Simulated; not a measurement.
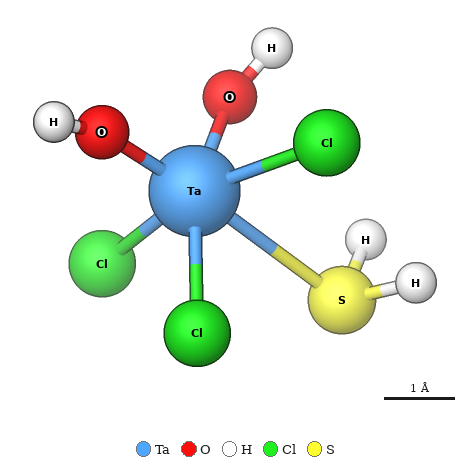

Fig. 1: The starting structure (ball-and-stick view, seen at a tilt). Sticks mark near contacts. Bond lengths as drawn: Cl–Ta 2.37 to 2.41 Å, H–O 0.94 Å, H–S 1.34 Å, O–Ta 1.83 to 1.88 Å and S–Ta 3.01 Å.

**Nudged elastic band of TaH4SCl3O2 (part 1 of 2)**

System: TaH4SCl3O2.
Method: RHF/def2-SVP.

The run did not end well. It belongs to a series of runs on one base structure; here: band between the two ends.

## The program's output
```
Engine: dft, x86_64-unknown-linux-gnu
Functional definition: HF
  exchange = exact_x
  correlation = 0
1544 factors; integrals over basis functions are off by at most 3.0e-4 eV
mean field evaluation 1: about -53981.9730 eV, gradient 5.8e1 eV
mean field evaluation 2: about -53982.2004 eV, gradient 5.9e1 eV
mean field evaluation 4: about -53989.4541 eV, gradient 5.0e0 eV
mean field evaluation 8: about -53989.5560 eV, gradient 5.0e-1 eV
mean field -53989.55746094 eV, -1984.0796412531 hartree, gradient 2.9e-5 eV, S^2 0.000000; 0 other end points of the search recorded, 0 dependent functions left out
the calculation of the forces begins
reference -53989.55746094 eV, -1984.0796412531 hartree; 50, 50 occupied and 102, 102 virtual orbitals, 1544 factors
1546 factors; integrals over basis functions are off by at most 7.1e-4 eV
mean field evaluation 16: about -53982.1952 eV, gradient 5.6e1 eV
mean field -53989.36237829 eV, -1984.0724720981 hartree, gradient 5.5e-5 eV, S^2 0.000000; 0 other end points of the search recorded, 0 dependent functions left out
[... from here on the field's lines of each further geometry are left out, up to the last ...]
NEB iter   1: max|band force component| = 2.924e1 eV/Å  barrier→ = 7.0245 eV  barrier← = 6.8294 eV  Δτ_max = 0.2000 Å  (449 SCF iters)
NEB iter   2: max|band force component| = 4.359e0 eV/Å  barrier→ = 4.2378 eV  barrier← = 4.0427 eV  Δτ_max = 0.2000 Å  (312 SCF iters)
NEB iter   3: max|band force component| = 2.424e0 eV/Å  barrier→ = 2.4854 eV  barrier← = 2.2903 eV  Δτ_max = 0.2000 Å  (295 SCF iters)
NEB iter   4: max|band force component| = 2.093e0 eV/Å  barrier→ = 1.9407 eV  barrier← = 1.7456 eV  Δτ_max = 0.2000 Å  (284 SCF iters)
NEB iter   5: max|band force component| = 2.103e0 eV/Å  barrier→ = 1.6795 eV  barrier← = 1.4845 eV  Δτ_max = 0.1014 Å  (289 SCF iters)
NEB iter   6: max|band force component| = 2.447e0 eV/Å  barrier→ = 1.5338 eV  barrier← = 1.3387 eV  Δτ_max = 0.0504 Å  (290 SCF iters)
NEB iter   7: max|band force component| = 8.461e-1 eV/Å  barrier→ = 1.4034 eV  barrier← = 1.2083 eV  Δτ_max = 0.1007 Å  (288 SCF iters)
NEB iter   8: max|band force component| = 1.232e0 eV/Å  barrier→ = 1.2401 eV  barrier← = 1.0450 eV  Δτ_max = 0.0503 Å  (286 SCF iters)
NEB iter   9: max|band force component| = 1.015e0 eV/Å  barrier→ = 1.1638 eV  barrier← = 0.9687 eV  Δτ_max = 0.0502 Å  (289 SCF iters)
NEB iter  10: max|band force component| = 5.051e-1 eV/Å  barrier→ = 1.2496 eV  barrier← = 1.0545 eV  Δτ_max = 0.1007 Å  (288 SCF iters)
NEB iter  11: max|band force component| = 5.075e-1 eV/Å  barrier→ = 1.3014 eV  barrier← = 1.1063 eV  Δτ_max = 0.1005 Å  (291 SCF iters)
NEB iter  12: max|band force component| = 5.565e-1 eV/Å  barrier→ = 1.2627 eV  barrier← = 1.0676 eV  Δτ_max = 0.0504 Å  (289 SCF iters)
NEB iter  13: max|band force component| = 1.725e0 eV/Å  barrier→ = 1.2113 eV  barrier← = 1.0162 eV  CI = image 3  Δτ_max = 0.0501 Å  (289 SCF iters)
NEB iter  14: max|band force component| = 1.606e0 eV/Å  barrier→ = 1.2303 eV  barrier← = 1.0353 eV  CI = image 3  Δτ_max = 0.1004 Å  (290 SCF iters)
NEB iter  15: max|band force component| = 1.254e0 eV/Å  barrier→ = 1.2592 eV  barrier← = 1.0642 eV  CI = image 3  Δτ_max = 0.2000 Å  (291 SCF iters)
NEB iter  16: max|band force component| = 6.372e-1 eV/Å  barrier→ = 1.3199 eV  barrier← = 1.1248 eV  CI = image 3  Δτ_max = 0.1579 Å  (286 SCF iters)
NEB iter  17: max|band force component| = 6.859e-1 eV/Å  barrier→ = 1.3070 eV  barrier← = 1.1119 eV  CI = image 3  Δτ_max = 0.0820 Å  (290 SCF iters)
NEB iter  18: max|band force component| = 3.617e-1 eV/Å  barrier→ = 1.2852 eV  barrier← = 1.0901 eV  CI = image 3  Δτ_max = 0.0832 Å  (288 SCF iters)
NEB iter  19: max|band force component| = 4.889e-1 eV/Å  barrier→ = 1.2767 eV  barrier← = 1.0816 eV  CI = image 3  Δτ_max = 0.0405 Å  (285 SCF iters)
NEB iter  20: max|band force component| = 2.356e-1 eV/Å  barrier→ = 1.2700 eV  barrier← = 1.0750 eV  CI = image 3  Δτ_max = 0.0798 Å  (287 SCF iters)
NEB iter  21: max|band force component| = 2.423e-1 eV/Å  barrier→ = 1.2634 eV  barrier← = 1.0683 eV  CI = image 3  Δτ_max = 0.0405 Å  (291 SCF iters)
NEB iter  22: max|band force component| = 2.201e-1 eV/Å  barrier→ = 1.2576 eV  barrier← = 1.0625 eV  CI = image 3  Δτ_max = 0.0402 Å  (296 SCF iters)
NEB iter  23: max|band force component| = 1.692e-1 eV/Å  barrier→ = 1.2533 eV  barrier← = 1.0582 eV  CI = image 3  Δτ_max = 0.0336 Å  (294 SCF iters)
NEB iter  24: max|band force component| = 1.142e-1 eV/Å  barrier→ = 1.2491 eV  barrier← = 1.0540 eV  CI = image 3  Δτ_max = 0.0405 Å  (283 SCF iters)
NEB iter  25: max|band force component| = 1.839e-1 eV/Å  barrier→ = 1.2463 eV  barrier← = 1.0512 eV  CI = image 3  Δτ_max = 0.0202 Å  (282 SCF iters)
NEB iter  26: max|band force component| = 1.057e-1 eV/Å  barrier→ = 1.2431 eV  barrier← = 1.0480 eV  CI = image 3  Δτ_max = 0.0400 Å  (292 SCF iters)
NEB iter  27: max|band force component| = 1.052e-1 eV/Å  barrier→ = 1.2400 eV  barrier← = 1.0449 eV  CI = image 3  Δτ_max = 0.0404 Å  (283 SCF iters)
NEB iter  28: max|band force component| = 1.991e-1 eV/Å  barrier→ = 1.2368 eV  barrier← = 1.0417 eV  CI = image 3  Δτ_max = 0.0200 Å  (295 SCF iters)
NEB iter  29: max|band force component| = 8.946e-2 eV/Å  barrier→ = 1.2347 eV  barrier← = 1.0396 eV  CI = image 3  Δτ_max = 0.0397 Å  (290 SCF iters)
NEB iter  30: max|band force component| = 8.795e-2 eV/Å  barrier→ = 1.2326 eV  barrier← = 1.0375 eV  CI = image 3  Δτ_max = 0.0202 Å  (294 SCF iters)
NEB iter  31: max|band force component| = 1.114e-1 eV/Å  barrier→ = 1.2308 eV  barrier← = 1.0357 eV  CI = image 3  Δτ_max = 0.0101 Å  (293 SCF iters)
NEB iter  32: max|band force component| = 7.988e-2 eV/Å  barrier→ = 1.2298 eV  barrier← = 1.0347 eV  CI = image 3  Δτ_max = 0.0100 Å  (282 SCF iters)
NEB iter  33: max|band force component| = 7.092e-2 eV/Å  barrier→ = 1.2288 eV  barrier← = 1.0337 eV  CI = image 3  Δτ_max = 0.0101 Å  (284 SCF iters)
NEB iter  34: max|band force component| = 6.855e-2 eV/Å  barrier→ = 1.2279 eV  barrier← = 1.0328 eV  CI = image 3  Δτ_max = 0.0100 Å  (267 SCF iters)
the calculation of the forces begins
reference -53989.32270823 eV, -1984.0710142501 hartree; 50, 50 occupied and 102, 102 virtual orbitals, 1546 factors
these checks for a lower state are left out or cut short: starts, cluster_reference, orbital_swaps, neighbouring_geometries, increment
1546 factors; integrals over basis functions are off by at most 7.1e-4 eV
mean field evaluation 2304: about -53989.3551 eV, gradient 3.6e-1 eV
mean field -53989.35518746 eV, -1984.0722078398 hartree, gradient 2.6e-5 eV, S^2 0.000000; 0 other end points of the search recorded, 0 dependent functions left out
the calculation of the forces begins
reference -53989.35518746 eV, -1984.0722078398 hartree; 50, 50 occupied and 102, 102 virtual orbitals, 1546 factors
NEB iter  35: max|band force component| = 6.723e-2 eV/Å  barrier→ = 1.2270 eV  barrier← = 1.0319 eV  CI = image 3  Δτ_max = 0.0201 Å  (272 SCF iters)
```

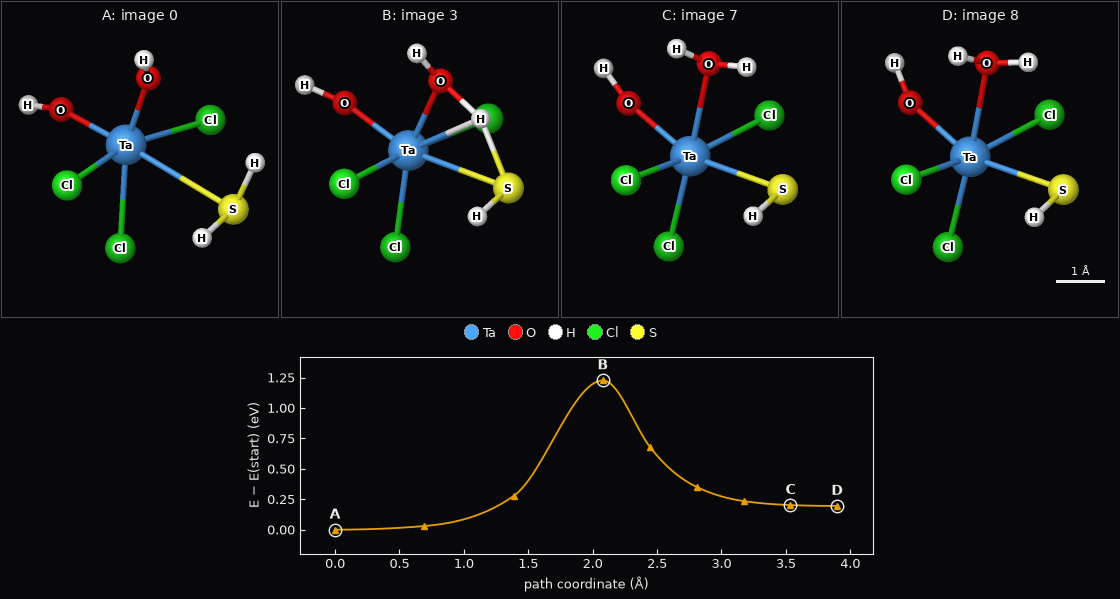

Fig. 2: Images of the last band (counted from 0; ball-and-stick, seen at a tilt) above the energy along the path; the line is a cubic interpolation that uses the forces. The highest image is number 3, 1.227 eV above the start and 1.032 eV above the end (the climbing image); the end lies 0.195 eV above the start. The path is 3.90 Å long. The band had not converged after 35 iterations.

```
Unfinished report: {"positions_ang":[[-0.19120758244734196,-0.33908834336593896,-0.19575907964586986],[1.8694752951775409,-0.04292446506706922,-0.19385620793386565],[2.4096936645229223,0.3597787528541891,0.4739396812237743],[0.138791700460851,-1.2445888356382075,2.000066307080067],[-0.16082276689155947,0.24293872211551037,-2.471167358871006],[-0.6182270882011698,1.3224879513582088,0.4565102608570689],[-0.8254724621088025,2.024256886651909,1.0539437897339525],[-2.2705451140225743,-1.3692870443654286,-0.3563844432806391],[1.229940864433008,-2.5125812972148704,-1.0756779373473266],[1.3025899297230323,-3.2047445237198695,0.06385845121164936],[2.0420835593540936,-1.2212488136084352,-0.5915724630278041]],"unchecked":["starts","cluster_reference","orbital_swaps","neighbouring_geometries","increment"],"mean_field":{"relativity":"none","state":{"energy":{"ev":-53988.330456271724,"hartree":-1984.0345496632563},"converged":true,"gradient_ev":0.00001688260602996812,"stability":{"kind":"minimum","curvature_ev":29.189841345280136},"curvature_floor_ev":0.00030000000000000003,"spin_squared":2.1316282072803006e-14},"others":[],"fillings":{"estimated":0,"unestimated":0,"tried":0,"untried":0,"excluded_magnetic_sites":0},"n_dropped_functions":0,"n_trapped_functions":0,"passes":{"evaluations":3,"products":27},"factors":{"origin":"Cholesky decomposition","count":1545,"bound_ev":0.0010586233821938973},"gradient_stop_ev":0.00009,"reference_kind":"stationary","symmetry":{"irreps":["A"],"axes":[[0.9998587624530366,0.016222386339123946,-0.004391961673997158],[-0.01615673617415723,0.9997629895402325,0.014591936875395959],[0.004627636770570306,-0.014518916179972455,0.9998838862842416]],"occupied":[{"A":50},{"A":50}]},"held":{"pivots":1544,"left_out":0,"joined":1},"density_repulsion":{"missed_ev":0.000019308195150079428,"excess_ev":2.709353395044472e-8,"most_excess_ev":0.00027,"are_drawn_again":false,"n_first_factors":1545,"energy_change_ev":0.0,"n_dropped_ends":0}},"factors":{"origin":"Cholesky decomposition","count":1545,"bound_ev":0.0010586233821938973},"n_frozen":0,"n_occupied":[50,50],"n_virtual":[102,102],"reference":{"ev":-53988.330456271724,"hartree":-1984.0345496632563},"total":{"ev":-53988.330456271724,"hartree":-1984.0345496632563},"forces_ev_per_angstrom":[[0.004265216704808769,0.019682953588239016,0.0017200683622598328],[-0.002901060246875441,0.0047177608975218655,0.006630751570410194],[0.0013270019479936818,-0.0016692617914463642,-0.0007651925914339049],[-0.0002725175783401519,-0.0006169888935005379,-0.006316845013408303],[-0.00014485371962482193,0.00209954636532577,-0.009667873706894453],[0.009427712083412726,-0.05878705910765451,0.06737676800108527],[-0.004008646377704653,0.032111293506607574,-0.05330223963119723],[-0.006477128987080607,-0.001097758490425532,-0.0004679619072679277],[-0.001999749167683733,0.004120883503622331,-0.0030375513990006245],[-0.00004844463398204095,0.000023624867240714164,0.0026071614939829064],[0.0008324699781176063,-0.0005849944520601997,-0.004777085177223408]],"charge_distribution":{"dipole_moment_e_ang":[0.45099727485428104,0.6595773329568068,0.6144844050824817],"mulliken_charges_e":[1.6765879289026824,-0.6138720718300004,0.25986710955102343,-0.4103998732414773,-0.3583880298407749,-0.5178704184496414,0.25763091381212844,-0.3350696830879869,-0.4119467005786497,0.11248735731673709,0.340973467445978],"lowdin_charges_e":[-1.2975840591618812,0.10145774436439492,0.013835682020492013,0.18450966628295262,0.2600990823996838,0.13745904735921854,0.02509342413595994,0.2906403735153553,0.24683704028553421,-0.001424386366934094,0.03907638516520351]},"n_threads":4,"memory_gib":4.261363637633622,"seconds":{"hamiltonian":4.580742055,"orbitals":0.0,"second_order":0.0,"solver_start":0.0,"cycles":0.0,"cycle":0.0,"perturbative":0.0,"full_ci_increment":0.0,"forces":0.0}}
this run last wrote the band of iteration 35 to [file]
Error: NEB band did not converge after 35 iterations: max|band force component| = 6.72e-2 eV/Å (threshold 5.0e-2); raise `neb.max_iterations` in a new run, which can start from the last band evaluated (`neb.initial_path`, with `crystal.atoms` and `neb.final_atoms` set to its first and last images), add images, or start from endpoints closer to local minima. Where this run's directory can be resumed (`checkpoint.write`), a resume goes on for up to `neb.max_iterations` more; to start a new run from the last band, take its images' positions from the `neb_iteration` event of iteration 35 (`data.images[].positions_ang`), in the event stream of the run that computed that iteration (not this run's, if it was resumed behind it). With `checkpoint.write`, `steps/00-neb/state/checkpoint.json` in the run directory holds the last saved band, under `neb.evaluated.images[].positions_ang` (a band under a hybrid functional on support functions is neither saved nor resumed: `neb.initial_path` says where its path is): check the last entry of `neb.iterations` there, which is earlier than 35 if that iteration was not saved or its write failed. If the band's step has no `state` directory and holds `state.next`, a write was cut short, and the file is under `state.next` instead (behind a loss of power it can be under `state.prev`)
this run wrote the band of iteration 35 to [file] as well, whether or not its events were kept: a new run's `neb.initial_path` can list its `images[].positions_ang`
a run's events are kept only if it was started with --events-out <file>, and are in that file
```

## The last band as extended XYZ (Å, eV, eV/Å)
```
11
Properties=species:S:1:pos:R:3:forces:R:3 image=0 energy=-53989.55746
Ta   -0.0254   -0.0300   -0.0425    0.0291   0.0130   0.0139
O     1.7993    0.4054    0.0526   -0.0249  -0.0020  -0.0039
H     2.5939    0.3571    0.5584    0.0041  -0.0018  -0.0032
Cl    0.2893   -1.1219    2.0817   -0.0027  -0.0130   0.0116
Cl   -0.0375    0.3977   -2.3728   -0.0008   0.0052  -0.0100
O    -0.7933    1.5207    0.5451   -0.0009   0.0101  -0.0097
H    -1.4536    2.1505    0.7859    0.0013  -0.0113  -0.0012
Cl   -2.0243   -1.3206   -0.2617   -0.0059  -0.0009   0.0018
S     1.0648   -2.6390   -1.0863    0.0079  -0.0044   0.0003
H     1.1417   -3.3361    0.0498   -0.0003   0.0048  -0.0021
H     2.3712   -2.3688   -1.1460   -0.0070   0.0003   0.0025
11
Properties=species:S:1:pos:R:3:forces:R:3 image=1 energy=-53989.52758
Ta   -0.1208   -0.0769   -0.1226   -0.0179   0.0494  -0.0147
O     1.7013    0.3783    0.0040    0.0020   0.0189   0.0173
H     2.4713    0.3440    0.5476    0.0032   0.0004   0.0041
Cl    0.1690   -1.1111    2.0397    0.0102  -0.0025   0.0076
Cl   -0.0881    0.3462   -2.4510    0.0011   0.0142   0.0245
O    -0.9037    1.4687    0.4707    0.0226  -0.0260   0.0359
H    -0.9805    2.2068    1.0545   -0.0474   0.0307  -0.0440
Cl   -2.0669   -1.4260   -0.3752    0.0091  -0.0141   0.0031
S     1.1426   -2.6337   -1.0737   -0.0305  -0.0028   0.0206
H     1.2022   -3.2891    0.0883   -0.0062  -0.0082  -0.0162
H     2.3998   -2.1921   -1.0184    0.0537  -0.0600  -0.0382
```

Timing: a run of the calculation behind this (11 atoms in its input) lasted 23 min of wall time on 4 threads of AMD EPYC 7571. The command was `dft run input.yaml --threads 4 --pin off --max-ram 5120MiB --backend cpu --events-out ev --progress --plain --runs-dir out`. The host was shared with other jobs. The program was a development build.
